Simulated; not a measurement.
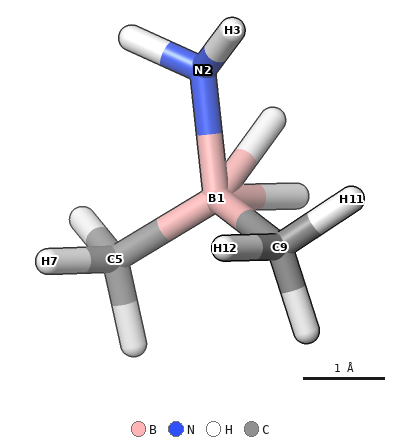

Figure 1. The starting structure (stick view, seen at a tilt; atoms are numbered from 1 in the order of the input). Bond lengths as drawn: B–C 1.60 Å, B–H 1.45 Å, B–N 1.59 Å, C–H 1.10 to 1.11 Å and H–N 1.02 Å.

# Molecular dynamics of C$_{2}$H$_{10}$BN (part 1 of 3)

- system: C$_{2}$H$_{10}$BN
- method: RKS PBE-D4/6-31G*

It belongs to a series of runs on one base structure; here: dynamics from the highest image of the converged band. Figures and captions count atoms from 1; the log counts them from 0 in places.

Output:
```
Engine: dft, aarch64-unknown-linux-gnu
Functional definition: PBE
  parameter kappa = 0.804
  parameter beta = 0.06672455060314922
  exchange = pbe_x(kappa = kappa, mu = beta*pi^2/3)
  correlation = pbe_c(beta = beta)
1111 factors; their error is unknown
mean field evaluation 1: about -4381.8408 eV, gradient 8.0e1 eV
mean field evaluation 2: about -4358.9326 eV, gradient 1.2e2 eV
mean field evaluation 4: about -4395.9870 eV, gradient 8.0e0 eV
mean field evaluation 8: about -4396.1266 eV, gradient 7.1e-2 eV
mean field evaluation 16: about -4396.0623 eV, gradient 2.8e-5 eV
mean field -4396.06232351 eV, -161.5523106309 hartree, gradient 2.8e-5 eV, S^2 0.000000; 0 other end points of the search recorded, 0 dependent functions left out
the calculation of the forces begins
reference -4396.06234797 eV, -161.5523115298 hartree; 17, 17 occupied and 63, 63 virtual orbitals, 1111 factors
md step     0: t =     0.00 fs  T =   100.0 K  F+E_penalty+E_count = -4396.29307254 eV  E_kin = 0.155112 eV  conserved = -4396.13796054 eV  (25 SCF iters)
these checks for a lower state are left out or cut short: starts, cluster_reference, orbital_swaps, neighbouring_geometries, increment
1111 factors; their error is unknown
mean field -4396.05739644 eV, -161.5521295645 hartree, gradient 1.5e-5 eV, S^2 0.000000; 0 other end points of the search recorded, 0 dependent functions left out
the calculation of the forces begins
reference -4396.05742094 eV, -161.5521304649 hartree; 17, 17 occupied and 63, 63 virtual orbitals, 1111 factors
md step     1: t =     0.50 fs  T =    96.9 K  F+E_penalty+E_count = -4396.28812911 eV  E_kin = 0.150266 eV  conserved = -4396.13786278 eV  (28 SCF iters)
[... from here on the SCF iterations and repeated set-up lines of each step are left out, up to the last step ...]
md step     2: t =     1.00 fs  T =    88.4 K  F+E_penalty+E_count = -4396.27478863 eV  E_kin = 0.137178 eV  conserved = -4396.13761087 eV  (28 SCF iters)
md step     3: t =     1.50 fs  T =    77.1 K  F+E_penalty+E_count = -4396.25695699 eV  E_kin = 0.119663 eV  conserved = -4396.13729413 eV  (29 SCF iters)
md step     4: t =     2.00 fs  T =    66.1 K  F+E_penalty+E_count = -4396.23954257 eV  E_kin = 0.102512 eV  conserved = -4396.13703082 eV  (29 SCF iters)
md step     5: t =     2.50 fs  T =    57.8 K  F+E_penalty+E_count = -4396.22663435 eV  E_kin = 0.089721 eV  conserved = -4396.13691362 eV  (29 SCF iters)
md step     6: t =     3.00 fs  T =    53.6 K  F+E_penalty+E_count = -4396.22007851 eV  E_kin = 0.083114 eV  conserved = -4396.13696417 eV  (29 SCF iters)
md step     7: t =     3.50 fs  T =    52.9 K  F+E_penalty+E_count = -4396.21913032 eV  E_kin = 0.082000 eV  conserved = -4396.13713009 eV  (29 SCF iters)
md step     8: t =     4.00 fs  T =    54.1 K  F+E_penalty+E_count = -4396.22123178 eV  E_kin = 0.083908 eV  conserved = -4396.13732410 eV  (29 SCF iters)
md step     9: t =     4.50 fs  T =    55.4 K  F+E_penalty+E_count = -4396.22334814 eV  E_kin = 0.085877 eV  conserved = -4396.13747067 eV  (29 SCF iters)
md step    10: t =     5.00 fs  T =    55.2 K  F+E_penalty+E_count = -4396.22315845 eV  E_kin = 0.085628 eV  conserved = -4396.13753057 eV  (29 SCF iters)
md step    11: t =     5.50 fs  T =    53.0 K  F+E_penalty+E_count = -4396.21970418 eV  E_kin = 0.082205 eV  conserved = -4396.13749962 eV  (29 SCF iters)
md step    12: t =     6.00 fs  T =    49.1 K  F+E_penalty+E_count = -4396.21348483 eV  E_kin = 0.076088 eV  conserved = -4396.13739635 eV  (29 SCF iters)
md step    13: t =     6.50 fs  T =    44.4 K  F+E_penalty+E_count = -4396.20616974 eV  E_kin = 0.068917 eV  conserved = -4396.13725239 eV  (29 SCF iters)
md step    14: t =     7.00 fs  T =    40.6 K  F+E_penalty+E_count = -4396.20007296 eV  E_kin = 0.062963 eV  conserved = -4396.13711009 eV  (30 SCF iters)
md step    15: t =     7.50 fs  T =    39.0 K  F+E_penalty+E_count = -4396.19746024 eV  E_kin = 0.060442 eV  conserved = -4396.13701793 eV  (29 SCF iters)
md step    16: t =     8.00 fs  T =    40.5 K  F+E_penalty+E_count = -4396.19977736 eV  E_kin = 0.062759 eV  conserved = -4396.13701817 eV  (30 SCF iters)
md step    17: t =     8.50 fs  T =    45.1 K  F+E_penalty+E_count = -4396.20700613 eV  E_kin = 0.069881 eV  conserved = -4396.13712563 eV  (27 SCF iters)
md step    18: t =     9.00 fs  T =    51.7 K  F+E_penalty+E_count = -4396.21746529 eV  E_kin = 0.080155 eV  conserved = -4396.13731022 eV  (30 SCF iters)
md step    19: t =     9.50 fs  T =    58.5 K  F+E_penalty+E_count = -4396.22829793 eV  E_kin = 0.090797 eV  conserved = -4396.13750122 eV  (29 SCF iters)
md step    20: t =    10.00 fs  T =    63.8 K  F+E_penalty+E_count = -4396.23656114 eV  E_kin = 0.098942 eV  conserved = -4396.13761912 eV  (29 SCF iters)
md step    21: t =    10.50 fs  T =    66.3 K  F+E_penalty+E_count = -4396.24042835 eV  E_kin = 0.102808 eV  conserved = -4396.13761996 eV  (29 SCF iters)
md step    22: t =    11.00 fs  T =    66.0 K  F+E_penalty+E_count = -4396.23985102 eV  E_kin = 0.102331 eV  conserved = -4396.13751996 eV  (30 SCF iters)
md step    23: t =    11.50 fs  T =    63.8 K  F+E_penalty+E_count = -4396.23632070 eV  E_kin = 0.098941 eV  conserved = -4396.13738018 eV  (30 SCF iters)
md step    24: t =    12.00 fs  T =    61.1 K  F+E_penalty+E_count = -4396.23196419 eV  E_kin = 0.094703 eV  conserved = -4396.13726136 eV  (29 SCF iters)
md step    25: t =    12.50 fs  T =    59.0 K  F+E_penalty+E_count = -4396.22863203 eV  E_kin = 0.091446 eV  conserved = -4396.13718635 eV  (28 SCF iters)
md step    26: t =    13.00 fs  T =    58.3 K  F+E_penalty+E_count = -4396.22752875 eV  E_kin = 0.090389 eV  conserved = -4396.13714014 eV  (29 SCF iters)
md step    27: t =    13.50 fs  T =    59.5 K  F+E_penalty+E_count = -4396.22940911 eV  E_kin = 0.092312 eV  conserved = -4396.13709686 eV  (28 SCF iters)
md step    28: t =    14.00 fs  T =    63.1 K  F+E_penalty+E_count = -4396.23495582 eV  E_kin = 0.097911 eV  conserved = -4396.13704444 eV  (28 SCF iters)
md step    29: t =    14.50 fs  T =    69.6 K  F+E_penalty+E_count = -4396.24496888 eV  E_kin = 0.107979 eV  conserved = -4396.13698991 eV  (29 SCF iters)
md step    30: t =    15.00 fs  T =    79.5 K  F+E_penalty+E_count = -4396.26028102 eV  E_kin = 0.123333 eV  conserved = -4396.13694786 eV  (28 SCF iters)
md step    31: t =    15.50 fs  T =    93.2 K  F+E_penalty+E_count = -4396.28155140 eV  E_kin = 0.144623 eV  conserved = -4396.13692820 eV  (28 SCF iters)
md step    32: t =    16.00 fs  T =   111.0 K  F+E_penalty+E_count = -4396.30912067 eV  E_kin = 0.172189 eV  conserved = -4396.13693132 eV  (29 SCF iters)
md step    33: t =    16.50 fs  T =   132.8 K  F+E_penalty+E_count = -4396.34301361 eV  E_kin = 0.206064 eV  conserved = -4396.13694931 eV  (28 SCF iters)
md step    34: t =    17.00 fs  T =   158.7 K  F+E_penalty+E_count = -4396.38307055 eV  E_kin = 0.246097 eV  conserved = -4396.13697379 eV  (29 SCF iters, 3 dispersion substeps)
md step    35: t =    17.50 fs  T =   188.3 K  F+E_penalty+E_count = -4396.42910279 eV  E_kin = 0.292099 eV  conserved = -4396.13700346 eV  (29 SCF iters, 3 dispersion substeps)
md step    36: t =    18.00 fs  T =   221.7 K  F+E_penalty+E_count = -4396.48095054 eV  E_kin = 0.343897 eV  conserved = -4396.13705393 eV  (28 SCF iters, 3 dispersion substeps)
md step    37: t =    18.50 fs  T =   258.6 K  F+E_penalty+E_count = -4396.53829324 eV  E_kin = 0.401131 eV  conserved = -4396.13716236 eV  (29 SCF iters, 3 dispersion substeps)
md step    38: t =    19.00 fs  T =   298.3 K  F+E_penalty+E_count = -4396.60014668 eV  E_kin = 0.462770 eV  conserved = -4396.13737714 eV  (29 SCF iters, 3 dispersion substeps)
md step    39: t =    19.50 fs  T =   339.4 K  F+E_penalty+E_count = -4396.66418051 eV  E_kin = 0.526457 eV  conserved = -4396.13772362 eV  (28 SCF iters, 3 dispersion substeps)
md step    40: t =    20.00 fs  T =   379.2 K  F+E_penalty+E_count = -4396.72635515 eV  E_kin = 0.588213 eV  conserved = -4396.13814190 eV  (28 SCF iters, 3 dispersion substeps)
md step    41: t =    20.50 fs  T =   414.8 K  F+E_penalty+E_count = -4396.78179052 eV  E_kin = 0.643350 eV  conserved = -4396.13844005 eV  (28 SCF iters, 3 dispersion substeps)
md step    42: t =    21.00 fs  T =   444.3 K  F+E_penalty+E_count = -4396.82751109 eV  E_kin = 0.689148 eV  conserved = -4396.13836260 eV  (28 SCF iters, 3 dispersion substeps)
md step    43: t =    21.50 fs  T =   469.3 K  F+E_penalty+E_count = -4396.86584954 eV  E_kin = 0.728009 eV  conserved = -4396.13784104 eV  (28 SCF iters, 3 dispersion substeps)
md step    44: t =    22.00 fs  T =   494.9 K  F+E_penalty+E_count = -4396.90493136 eV  E_kin = 0.767691 eV  conserved = -4396.13724056 eV  (27 SCF iters, 3 dispersion substeps)
md step    45: t =    22.50 fs  T =   526.2 K  F+E_penalty+E_count = -4396.95331147 eV  E_kin = 0.816142 eV  conserved = -4396.13716941 eV  (28 SCF iters, 3 dispersion substeps)
md step    46: t =    23.00 fs  T =   563.4 K  F+E_penalty+E_count = -4397.01177810 eV  E_kin = 0.873932 eV  conserved = -4396.13784647 eV  (29 SCF iters, 3 dispersion substeps)
md step    47: t =    23.50 fs  T =   600.8 K  F+E_penalty+E_count = -4397.07070199 eV  E_kin = 0.931892 eV  conserved = -4396.13881006 eV  (29 SCF iters, 3 dispersion substeps)
md step    48: t =    24.00 fs  T =   630.0 K  F+E_penalty+E_count = -4397.11655300 eV  E_kin = 0.977145 eV  conserved = -4396.13940791 eV  (29 SCF iters, 3 dispersion substeps)
md step    49: t =    24.50 fs  T =   645.8 K  F+E_penalty+E_count = -4397.14108024 eV  E_kin = 1.001700 eV  conserved = -4396.13938043 eV  (29 SCF iters, 3 dispersion substeps)
md step    50: t =    25.00 fs  T =   648.8 K  F+E_penalty+E_count = -4397.14520326 eV  E_kin = 1.006301 eV  conserved = -4396.13890196 eV  (29 SCF iters, 3 dispersion substeps)
md step    51: t =    25.50 fs  T =   643.6 K  F+E_penalty+E_count = -4397.13666380 eV  E_kin = 0.998369 eV  conserved = -4396.13829497 eV  (28 SCF iters, 3 dispersion substeps)
md step    52: t =    26.00 fs  T =   636.6 K  F+E_penalty+E_count = -4397.12530265 eV  E_kin = 0.987503 eV  conserved = -4396.13780010 eV  (29 SCF iters, 3 dispersion substeps)
md step    53: t =    26.50 fs  T =   633.0 K  F+E_penalty+E_count = -4397.11934845 eV  E_kin = 0.981832 eV  conserved = -4396.13751680 eV  (29 SCF iters, 3 dispersion substeps)
md step    54: t =    27.00 fs  T =   635.9 K  F+E_penalty+E_count = -4397.12375157 eV  E_kin = 0.986309 eV  conserved = -4396.13744282 eV  (28 SCF iters, 3 dispersion substeps)
md step    55: t =    27.50 fs  T =   646.3 K  F+E_penalty+E_count = -4397.14007961 eV  E_kin = 1.002546 eV  conserved = -4396.13753396 eV  (28 SCF iters, 3 dispersion substeps)
md step    56: t =    28.00 fs  T =   663.6 K  F+E_penalty+E_count = -4397.16712310 eV  E_kin = 1.029378 eV  conserved = -4396.13774474 eV  (28 SCF iters, 3 dispersion substeps)
md step    57: t =    28.50 fs  T =   685.6 K  F+E_penalty+E_count = -4397.20157396 eV  E_kin = 1.063523 eV  conserved = -4396.13805097 eV  (29 SCF iters, 3 dispersion substeps)
md step    58: t =    29.00 fs  T =   709.2 K  F+E_penalty+E_count = -4397.23843350 eV  E_kin = 1.099982 eV  conserved = -4396.13845144 eV  (29 SCF iters, 3 dispersion substeps)
md step    59: t =    29.50 fs  T =   729.9 K  F+E_penalty+E_count = -4397.27111025 eV  E_kin = 1.132162 eV  conserved = -4396.13894856 eV  (28 SCF iters, 3 dispersion substeps)
md step    60: t =    30.00 fs  T =   742.7 K  F+E_penalty+E_count = -4397.29154197 eV  E_kin = 1.152051 eV  conserved = -4396.13949086 eV  (29 SCF iters, 3 dispersion substeps)
md step    61: t =    30.50 fs  T =   742.2 K  F+E_penalty+E_count = -4397.29118830 eV  E_kin = 1.151291 eV  conserved = -4396.13989757 eV  (29 SCF iters, 3 dispersion substeps)
md step    62: t =    31.00 fs  T =   724.7 K  F+E_penalty+E_count = -4397.26393374 eV  E_kin = 1.124089 eV  conserved = -4396.13984521 eV  (29 SCF iters, 3 dispersion substeps)
md step    63: t =    31.50 fs  T =   691.0 K  F+E_penalty+E_count = -4397.21086482 eV  E_kin = 1.071806 eV  conserved = -4396.13905850 eV  (28 SCF iters, 3 dispersion substeps)
md step    64: t =    32.00 fs  T =   648.7 K  F+E_penalty+E_count = -4397.14393703 eV  E_kin = 1.006231 eV  conserved = -4396.13770581 eV  (29 SCF iters, 3 dispersion substeps)
md step    65: t =    32.50 fs  T =   610.2 K  F+E_penalty+E_count = -4397.08302336 eV  E_kin = 0.946445 eV  conserved = -4396.13657824 eV  (29 SCF iters, 3 dispersion substeps)
md step    66: t =    33.00 fs  T =   585.3 K  F+E_penalty+E_count = -4397.04444792 eV  E_kin = 0.907943 eV  conserved = -4396.13650541 eV  (29 SCF iters, 3 dispersion substeps)
md step    67: t =    33.50 fs  T =   575.0 K  F+E_penalty+E_count = -4397.02937607 eV  E_kin = 0.891903 eV  conserved = -4396.13747296 eV  (29 SCF iters, 3 dispersion substeps)
md step    68: t =    34.00 fs  T =   570.8 K  F+E_penalty+E_count = -4397.02394207 eV  E_kin = 0.885306 eV  conserved = -4396.13863623 eV  (29 SCF iters, 3 dispersion substeps)
md step    69: t =    34.50 fs  T =   562.0 K  F+E_penalty+E_count = -4397.01101156 eV  E_kin = 0.871803 eV  conserved = -4396.13920887 eV  (29 SCF iters, 3 dispersion substeps)
md step    70: t =    35.00 fs  T =   543.2 K  F+E_penalty+E_count = -4396.98167324 eV  E_kin = 0.842644 eV  conserved = -4396.13902933 eV  (29 SCF iters, 3 dispersion substeps)
md step    71: t =    35.50 fs  T =   515.6 K  F+E_penalty+E_count = -4396.93816892 eV  E_kin = 0.799776 eV  conserved = -4396.13839321 eV  (29 SCF iters, 3 dispersion substeps)
md step    72: t =    36.00 fs  T =   485.0 K  F+E_penalty+E_count = -4396.88994467 eV  E_kin = 0.752276 eV  conserved = -4396.13766889 eV  (29 SCF iters, 3 dispersion substeps)
md step    73: t =    36.50 fs  T =   458.4 K  F+E_penalty+E_count = -4396.84817292 eV  E_kin = 0.711077 eV  conserved = -4396.13709589 eV  (29 SCF iters, 3 dispersion substeps)
md step    74: t =    37.00 fs  T =   441.7 K  F+E_penalty+E_count = -4396.82191588 eV  E_kin = 0.685142 eV  conserved = -4396.13677407 eV  (29 SCF iters, 3 dispersion substeps)
md step    75: t =    37.50 fs  T =   438.2 K  F+E_penalty+E_count = -4396.81634847 eV  E_kin = 0.679626 eV  conserved = -4396.13672272 eV  (29 SCF iters, 3 dispersion substeps)
md step    76: t =    38.00 fs  T =   448.3 K  F+E_penalty+E_count = -4396.83228299 eV  E_kin = 0.695349 eV  conserved = -4396.13693379 eV  (28 SCF iters, 3 dispersion substeps)
md step    77: t =    38.50 fs  T =   469.9 K  F+E_penalty+E_count = -4396.86622963 eV  E_kin = 0.728835 eV  conserved = -4396.13739505 eV  (29 SCF iters, 3 dispersion substeps)
md step    78: t =    39.00 fs  T =   498.1 K  F+E_penalty+E_count = -4396.91063777 eV  E_kin = 0.772553 eV  conserved = -4396.13808466 eV  (29 SCF iters, 3 dispersion substeps)
md step    79: t =    39.50 fs  T =   525.7 K  F+E_penalty+E_count = -4396.95440376 eV  E_kin = 0.815466 eV  conserved = -4396.13893788 eV  (29 SCF iters, 3 dispersion substeps)
md step    80: t =    40.00 fs  T =   544.3 K  F+E_penalty+E_count = -4396.98414275 eV  E_kin = 0.844352 eV  conserved = -4396.13979073 eV  (28 SCF iters, 3 dispersion substeps)
md step    81: t =    40.50 fs  T =   545.9 K  F+E_penalty+E_count = -4396.98703748 eV  E_kin = 0.846711 eV  conserved = -4396.14032617 eV  (29 SCF iters, 3 dispersion substeps)
md step    82: t =    41.00 fs  T =   525.9 K  F+E_penalty+E_count = -4396.95588401 eV  E_kin = 0.815762 eV  conserved = -4396.14012243 eV  (29 SCF iters, 3 dispersion substeps)
md step    83: t =    41.50 fs  T =   487.6 K  F+E_penalty+E_count = -4396.89524969 eV  E_kin = 0.756299 eV  conserved = -4396.13895100 eV  (29 SCF iters, 3 dispersion substeps)
md step    84: t =    42.00 fs  T =   442.8 K  F+E_penalty+E_count = -4396.82409052 eV  E_kin = 0.686838 eV  conserved = -4396.13725250 eV  (29 SCF iters, 3 dispersion substeps)
md step    85: t =    42.50 fs  T =   407.6 K  F+E_penalty+E_count = -4396.76837110 eV  E_kin = 0.632214 eV  conserved = -4396.13615679 eV  (29 SCF iters, 3 dispersion substeps)
md step    86: t =    43.00 fs  T =   391.9 K  F+E_penalty+E_count = -4396.74438038 eV  E_kin = 0.607857 eV  conserved = -4396.13652320 eV  (29 SCF iters, 3 dispersion substeps)
md step    87: t =    43.50 fs  T =   392.3 K  F+E_penalty+E_count = -4396.74653994 eV  E_kin = 0.608576 eV  conserved = -4396.13796412 eV  (29 SCF iters, 3 dispersion substeps)
md step    88: t =    44.00 fs  T =   395.6 K  F+E_penalty+E_count = -4396.75289260 eV  E_kin = 0.613613 eV  conserved = -4396.13927942 eV  (29 SCF iters, 3 dispersion substeps)
md step    89: t =    44.50 fs  T =   388.6 K  F+E_penalty+E_count = -4396.74243278 eV  E_kin = 0.602766 eV  conserved = -4396.13966652 eV  (29 SCF iters, 3 dispersion substeps)
md step    90: t =    45.00 fs  T =   366.4 K  F+E_penalty+E_count = -4396.70752518 eV  E_kin = 0.568367 eV  conserved = -4396.13915817 eV  (29 SCF iters, 3 dispersion substeps)
md step    91: t =    45.50 fs  T =   332.8 K  F+E_penalty+E_count = -4396.65437138 eV  E_kin = 0.516153 eV  conserved = -4396.13821865 eV  (29 SCF iters, 3 dispersion substeps)
md step    92: t =    46.00 fs  T =   296.1 K  F+E_penalty+E_count = -4396.59651498 eV  E_kin = 0.459229 eV  conserved = -4396.13728584 eV  (29 SCF iters, 3 dispersion substeps)
md step    93: t =    46.50 fs  T =   265.3 K  F+E_penalty+E_count = -4396.54810238 eV  E_kin = 0.411496 eV  conserved = -4396.13660588 eV  (29 SCF iters, 3 dispersion substeps)
md step    94: t =    47.00 fs  T =   247.2 K  F+E_penalty+E_count = -4396.51976718 eV  E_kin = 0.383503 eV  conserved = -4396.13626451 eV  (29 SCF iters, 3 dispersion substeps)
md step    95: t =    47.50 fs  T =   245.4 K  F+E_penalty+E_count = -4396.51697155 eV  E_kin = 0.380704 eV  conserved = -4396.13626772 eV  (29 SCF iters, 3 dispersion substeps)
md step    96: t =    48.00 fs  T =   259.9 K  F+E_penalty+E_count = -4396.53971371 eV  E_kin = 0.403116 eV  conserved = -4396.13659786 eV  (28 SCF iters, 3 dispersion substeps)
md step    97: t =    48.50 fs  T =   287.2 K  F+E_penalty+E_count = -4396.58276187 eV  E_kin = 0.445532 eV  conserved = -4396.13723021 eV  (29 SCF iters, 3 dispersion substeps)
md step    98: t =    49.00 fs  T =   321.1 K  F+E_penalty+E_count = -4396.63616560 eV  E_kin = 0.498060 eV  conserved = -4396.13810596 eV  (29 SCF iters, 3 dispersion substeps)
```

The PBE-D4/6-31G* dynamics run behind this (14 atoms in its input) needed 9.8 min on one thread of Arm Neoverse V1, with a peak memory of 0.14 GiB. Launch command: `dft run input.yaml --threads 1 --pin off --max-ram 2048MiB --backend cpu --events-out ev --progress --plain --runs-dir out`. The host was shared, so the time is rough. The program was a development build.
